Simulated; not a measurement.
**A ladder of methods for PH3 (phosphine)**

PH3: 4 atoms, total charge 0, spin state singlet. As SMILES, `P`. The coordinates come from a PBE0-D4/def2-TZVP relaxation.

```xyz
4

P     0.3460   -0.3265   -0.3328
H     0.6309   -0.0340    1.0270
H    -1.0055   -0.6630   -0.0572
H     0.0287    1.0235   -0.6369
```

Each level gives the energy change with the P1–H4 bond stretched from 1.420 to 1.775 Å (eV). The values are calculated.

| level | kind | program | value (eV) | CPU time (all runs) |
| --- | --- | --- | --- | --- |
| HF/6-31G (restricted) | Hartree–Fock | unnamed code | 0.74 | 0.28 s |
| SVWN5/6-31G (restricted) | LDA | unnamed code | 0.52 | 1 s |
| PBE/6-31G (restricted) | GGA | unnamed code | 0.53 | 1.4 s |
| revPBE/6-31G (restricted) | GGA | unnamed code | 0.53 | 1.4 s |
| r2SCAN0/6-31G (restricted) | hybrid meta-GGA | unnamed code | 0.67 | 3.3 s |
| CAM-B3LYP/6-31G (restricted) | range-separated hybrid | unnamed code | 0.65 | 1.8 s |
| MP2/6-31G (restricted) | perturbation theory | unnamed code | 0.61 | 0.29 s |
| BCCD(T)/6-31G (restricted) | coupled cluster or CI | unnamed code | 0.49 | 0.43 s |
| FCI/3-21G | exact in the basis | unnamed code | 0.50 | 6 s |

The first shape isn't each level's own minimum. The values span 0.49 to 0.74 eV. All rows use very small basis sets, so none should be taken for the real molecule's value. CPU times are rough (shared hosts): they show what a rung costs within a factor of a few.

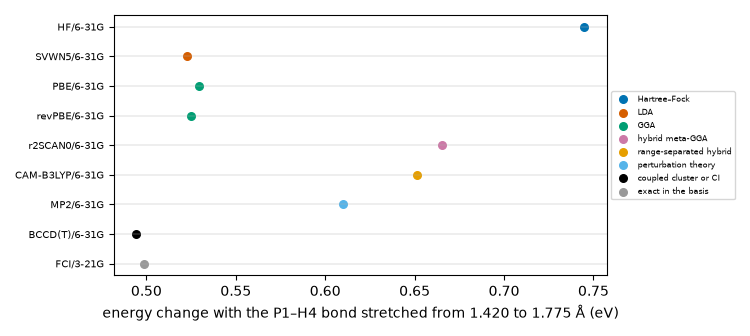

The values of the table, level by level.

Hardware for the timed runs behind this: one thread of Arm Neoverse V1. The machines were shared, and the program was a development build.
